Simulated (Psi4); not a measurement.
# AlNH3OF (SMILES [NH2][Al]([OH])[F]) at HF/STO-3G

Aim: the energy change on altering one bond length of AlNH3OF at HF/STO-3G, from 2 runs. The job is set up through a Python script.

Program for the calculation: Psi4 1.11.

### 1 The system as given

AlNH3OF has 7 atoms, charge 0, and is taken as a singlet. As SMILES, `[NH2][Al]([OH])[F]`. Geometry: relaxed at PBE0-D4/def2-TZVP. This is one conformer, not always the lowest.

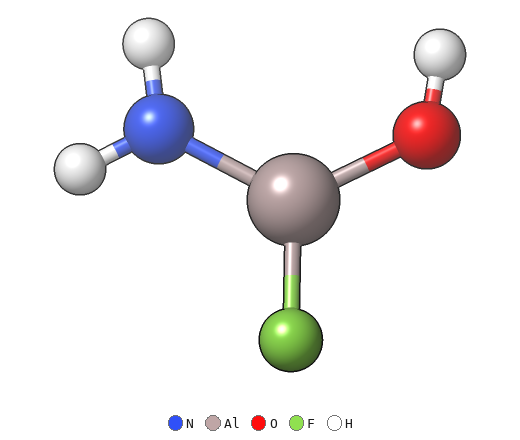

The structure, seen from a chosen angle (nitrogen blue, aluminium light grey, oxygen red, fluorine green, hydrogen white).

### 2 Energy and gradient at HF/STO-3G

Contents of alfh3no.py:

```python
import psi4

psi4.set_memory(2200000000)
psi4.set_num_threads(1)
psi4.core.set_output_file('run.log', False)

mol = psi4.geometry("""
0 1
N     -1.07676595     1.75139817    -1.00306663
Al    -0.25190049    -1.19052746     0.28686043
O      2.58590123    -1.89766297     1.54768570
F     -2.39163738    -3.44326997     0.27684488
H     -2.78394453     2.13576847    -1.74818564
H      0.05593589     3.27357257    -1.10870232
H      3.97825144    -0.75778018     1.66201413
units au
symmetry c1
""")

psi4.set_options({
    'basis': 'STO-3G',
    'puream': True,
    'e_convergence': 1e-09,
    'd_convergence': 1e-08,
    'scf_type': 'pk',
})

E, wfn = psi4.gradient("scf", return_wfn=True)
psi4.oeprop(wfn, "LOWDIN_CHARGES", "WIBERG_LOWDIN_INDICES", "MULLIKEN_CHARGES")
print('gradient / Eh bohr^-1')
print(E.np.round(6))
print(f'energy = {wfn.energy():.10f} Eh')
```

Started as:

```sh
$ python alfh3no.py
```

run.log:

```text
gradient() will perform analytic gradient computation.

   => Loading Basis Set <=

    Name: STO-3G
    Role: ORBITAL
    Keyword: BASIS

         ---------------------------------------------------------
                                   SCF
                              RHF Reference
                        1 Threads,   2098 MiB Core
         ---------------------------------------------------------

  ==> Geometry <==

    Molecular point group: c1
    Full point group: C1

    Geometry (in Bohr), charge = 0, multiplicity = 1:

       Center              X                  Y                   Z               Mass
    ------------   -----------------  -----------------  -----------------  -----------------
         N           -0.764231106900     3.000476368385    -1.287927473838    14.003074004430
         AL           0.060634353100     0.058550738385     0.001999586162    26.981538530000
         O            2.898436073100    -0.648584771615     1.262824856162    15.994914619570
         F           -2.079102536900    -2.194191771615    -0.008015963838    18.998403162730
         H           -2.471409686900     3.384846668385    -2.033046483838     1.007825032230
         H            0.368470733100     4.522650768385    -1.393563163838     1.007825032230
         H            4.290786283100     0.491298018385     1.377153286162     1.007825032230

  Running in c1 symmetry.

  Rotational constants: A =      0.22055  B =      0.20745  C =      0.10690 [cm^-1]
  Rotational constants: A =   6611.77726  B =   6219.08891  C =   3204.71204 [MHz]
  Nuclear repulsion =  160.681135616105109

  Charge       = 0
  Multiplicity = 1
  Electrons    = 40
  Nalpha       = 20
  Nbeta        = 20

  ==> Algorithm <==

  SCF Algorithm Type is PK.
  DIIS enabled.
  MOM disabled.
  Fractional occupation disabled.
  Guess Type is SAD.
  Energy threshold   = 1.00e-09
  Density threshold  = 1.00e-08
  Integral threshold = 1.00e-12

  ==> Primary Basis <==

  Basis Set: STO-3G
    Blend: STO-3G
    Number of shells: 17
    Number of basis functions: 27
    Number of Cartesian functions: 27
    Spherical Harmonics?: true
    Max angular momentum: 1

  ==> Integral Setup <==

  Using in-core PK algorithm.
   Calculation information:
      Number of atoms:                   7
      Number of AO shells:              17
      Number of primitives:             51
      Number of atomic orbitals:        27
      Number of basis functions:        27

      Integral cutoff                 1.00e-12
      Number of threads:                 1

  Performing in-core PK
  Using 143262 doubles for integral storage.
  We computed 10842 shell quartets total.
  Whereas there are 11781 unique shell quartets.

  ==> DiskJK: Disk-Based J/K Matrices <==

    J tasked:                  Yes
    K tasked:                  Yes
    wK tasked:                  No
    Memory [MiB]:             1573
    Schwarz Cutoff:          1E-12

  Minimum eigenvalue in the overlap matrix is 2.8224313445E-01.
  Reciprocal condition number of the overlap matrix is 1.3345080536E-01.
    Using symmetric orthogonalization.

  ==> Pre-Iterations <==

  SCF Guess: Superposition of Atomic Densities via on-the-fly atomic UHF (no occupation information).

   -------------------------
    Irrep   Nso     Nmo
   -------------------------
     A         27      27
   -------------------------
    Total      27      27
   -------------------------

  ==> Iterations <==

                        Total Energy        Delta E     RMS |[F,P]|

   @RHF iter SAD:  -463.73516551180046   -4.63735e+02   0.00000e+00
   @RHF iter   1:  -466.34428170279648   -2.60912e+00   1.50141e-02 DIIS/ADIIS
   @RHF iter   2:  -466.47507653269338   -1.30795e-01   3.42431e-03 DIIS/ADIIS
   @RHF iter   3:  -466.48090836434091   -5.83183e-03   7.20842e-04 DIIS/ADIIS
   @RHF iter   4:  -466.48141541497080   -5.07051e-04   1.42519e-04 DIIS/ADIIS
   @RHF iter   5:  -466.48144054844056   -2.51335e-05   4.06488e-05 DIIS
   @RHF iter   6:  -466.48144280269094   -2.25425e-06   8.30497e-06 DIIS
   @RHF iter   7:  -466.48144288330394   -8.06130e-08   1.47251e-06 DIIS
   @RHF iter   8:  -466.48144288545188   -2.14794e-09   4.41078e-07 DIIS
   @RHF iter   9:  -466.48144288568812   -2.36241e-10   8.34431e-08 DIIS
   @RHF iter  10:  -466.48144288569688   -8.75389e-12   1.38669e-08 DIIS
   @RHF iter  11:  -466.48144288569733   -4.54747e-13   2.91482e-09 DIIS
  Energy and wave function converged.

  ==> Post-Iterations <==

    Orbital Energies [Eh]
    ---------------------

    Doubly Occupied:

       1A    -57.811038     2A    -25.753343     3A    -20.118008
       4A    -15.192142     5A     -4.741556     6A     -2.972349
       7A     -2.971859     8A     -2.969850     9A     -1.366819
      10A     -1.183147    11A     -1.011659    12A     -0.556175
      13A     -0.551770    14A     -0.486524    15A     -0.399632
      16A     -0.398766    17A     -0.386959    18A     -0.336709
      19A     -0.336498    20A     -0.289842

    Virtual:

      21A      0.402234    22A      0.419457    23A      0.635149
      24A      0.661577    25A      0.751694    26A      0.841158
      27A      0.902261

    Final Occupation by Irrep:
              A
    DOCC [    20 ]
    NA   [    20 ]
    NB   [    20 ]

  @RHF Final Energy:  -466.48144288569733

   => Energetics <=

    Nuclear Repulsion Energy =            160.6811356161051094
    One-Electron Energy =                -974.6558687692345302
    Two-Electron Energy =                 347.4932902674320303
    Total Energy =                       -466.4814428856973336

Computation Completed

Properties will be evaluated at   0.000000,   0.000000,   0.000000 [a0]

Properties computed using the SCF density matrix

 Multipole Moments:

 ------------------------------------------------------------------------------------
     Multipole            Electronic (a.u.)      Nuclear  (a.u.)        Total (a.u.)
 ------------------------------------------------------------------------------------

 L = 1.  Multiply by 2.5417464519 to convert [e a0] to [Debye]
 Dipole X            :         -1.8521296            2.1020419            0.2499124
 Dipole Y            :         -4.4339299            5.2268855            0.7929556
 Dipole Z            :          0.8299085           -1.0084989           -0.1785904
 Magnitude           :                                                    0.8503701

 ------------------------------------------------------------------------------------

	total time  =          1 seconds =       0.02 minutes

         ------------------------------------------------------------
                                   SCF GRAD
         ------------------------------------------------------------

  ==> Geometry <==

    Molecular point group: c1
    Full point group: C1

    Geometry (in Bohr), charge = 0, multiplicity = 1:

       Center              X                  Y                   Z               Mass
    ------------   -----------------  -----------------  -----------------  -----------------
         N           -0.764231106900     3.000476368385    -1.287927473838    14.003074004430
         AL           0.060634353100     0.058550738385     0.001999586162    26.981538530000
         O            2.898436073100    -0.648584771615     1.262824856162    15.994914619570
         F           -2.079102536900    -2.194191771615    -0.008015963838    18.998403162730
         H           -2.471409686900     3.384846668385    -2.033046483838     1.007825032230
         H            0.368470733100     4.522650768385    -1.393563163838     1.007825032230
         H            4.290786283100     0.491298018385     1.377153286162     1.007825032230

  Nuclear repulsion =  160.681135616105109

  ==> Basis Set <==

  Basis Set: STO-3G
    Blend: STO-3G
    Number of shells: 17
    Number of basis functions: 27
    Number of Cartesian functions: 27
    Spherical Harmonics?: true
    Max angular momentum: 1

  ==> DirectJKGrad: Integral-Direct SCF Gradients <==

    Gradient:                    1
    J tasked:                  Yes
    K tasked:                  Yes
    wK tasked:                  No
    Integrals threads:           1
    Schwarz Cutoff:          1E-12

  -Total Gradient:
     Atom            X                  Y                   Z
    ------   -----------------  -----------------  -----------------
       1       -0.011773250829     0.038192253163    -0.017127727893
       2       -0.000209843918    -0.005055740862     0.001636606094
       3        0.045295665074     0.031613865169     0.005585352608
       4       -0.021041095237    -0.020690963247    -0.000593205444
       5        0.007248834796    -0.004008141099     0.003963624477
       6       -0.004355258755    -0.009084263363     0.001498505399
       7       -0.015165051131    -0.030967009761     0.005036844758

	total time  =          0 seconds =       0.00 minutes

Properties will be evaluated at   0.000000,   0.000000,   0.000000 [a0]
OEProp: No title given, name of density matrix used for the following properties is 'SCF density'
  Mulliken Charges: (a.u.)
   Center  Symbol    Alpha    Beta     Spin     Total
       1     N     3.83715  3.83715  0.00000 -0.67430
       2    AL     5.90273  5.90273  0.00000  1.19455
       3     O     4.27517  4.27517  0.00000 -0.55034
       4     F     4.69255  4.69255  0.00000 -0.38509
       5     H     0.43315  0.43315  0.00000  0.13371
       6     H     0.43545  0.43545  0.00000  0.12910
       7     H     0.42381  0.42381  0.00000  0.15237

   Total alpha = 20.00000, Total beta = 20.00000, Total charge =  0.00000

  Lowdin Charges: (a.u.)
   Center  Symbol    Alpha    Beta     Spin     Total
       1     N     3.74454  3.74454  0.00000 -0.48908
       2    AL     6.02091  6.02091  0.00000  0.95818
       3     O     4.21059  4.21059  0.00000 -0.42117
       4     F     4.66011  4.66011  0.00000 -0.32022
       5     H     0.45668  0.45668  0.00000  0.08664
       6     H     0.45864  0.45864  0.00000  0.08272
       7     H     0.44853  0.44853  0.00000  0.10293

  Total alpha = 20.00000, Total beta = 20.00000, Total charge =  0.00000

  Wiberg Bond Indices using Orthogonal Lowdin Orbitals:

  Irrep: 1 Size: 7 x 7

                 1                   2                   3                   4                   5

    1     0.00000000000000     0.94911732226065     0.03526061063346     0.03285761130923     0.98223617217143
    2     0.94911732226065     0.00000000000000     0.97038700513686     0.97622178651596     0.00565550552893
    3     0.03526061063346     0.97038700513686     0.00000000000000     0.03057687490133     0.00438593820590
    4     0.03285761130923     0.97622178651596     0.03057687490133     0.00000000000000     0.00005655349231
    5     0.98223617217143     0.00565550552893     0.00438593820590     0.00005655349231     0.00000000000000
    6     0.98345817040098     0.00533350787926     0.00003644982940     0.00417734627783     0.00013529803131
    7     0.00002332312465     0.00982904858928     0.97380598811746     0.00570589504488     0.00002486927668

                 6                   7

    1     0.98345817040098     0.00002332312465
    2     0.00533350787926     0.00982904858928
    3     0.00003644982940     0.97380598811746
    4     0.00417734627783     0.00570589504488
    5     0.00013529803131     0.00002486927668
    6     0.00000000000000     0.00001609714481
    7     0.00001609714481     0.00000000000000

  Atomic Valences:

 #  #
 Irrep: 1
      1:    2.982953209900403
      2:    2.916544175910943
      3:    2.014452866824421
      4:    1.049596067541548
      5:    0.992494336706567
      6:    0.993156869563583
      7:    0.989405221297768
```

On the terminal:

```text
gradient / Eh bohr^-1
[[-0.011773  0.038192 -0.017128]
 [-0.00021  -0.005056  0.001637]
 [ 0.045296  0.031614  0.005585]
 [-0.021041 -0.020691 -0.000593]
 [ 0.007249 -0.004008  0.003964]
 [-0.004355 -0.009084  0.001499]
 [-0.015165 -0.030967  0.005037]]
energy = -466.4814428857 Eh
```

It took 1.9 s on 1 thread of Intel Xeon Platinum 8488C (Sapphire Rapids), shared host; peak memory 0.18 GiB.

(Part 1 of 2 ends here.)
